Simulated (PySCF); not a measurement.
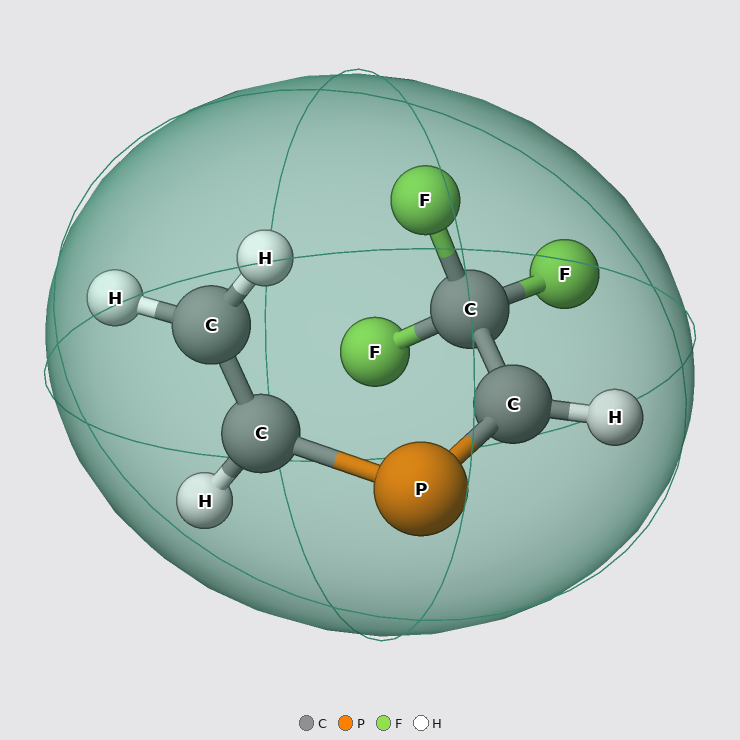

The ellipsoid shows the static dipole polarisability: its half-axes are proportional to the principal values. The geometry was computed by an optimisation with GFN2-xTB. No frequency run is at hand to confirm it as a minimum. Level of theory: ωB97X-D/def2-SVPD (PySCF 2.14.0).

**Give the principal values, the mean and the anisotropy.**

Principal values 59.8, 76.4, 88.6 bohr³; mean 74.9 bohr³ (11.11 Å³); anisotropy 25.1 bohr³, so the longest axis is 1.48 times the shortest.

The geometry is semi-empirical. Around P such bond lengths and angles can be off by a tenth of an ångström or more and by several degrees, and values that hang on the shape move with them.

The TDDFT wB97X-D/def2-SVPD run behind this (12 atoms in its input) took 37 s of wall time on one thread of Arm Neoverse V1, with a peak memory of 0.86 GiB. The host was shared with other jobs, which can slow a run.
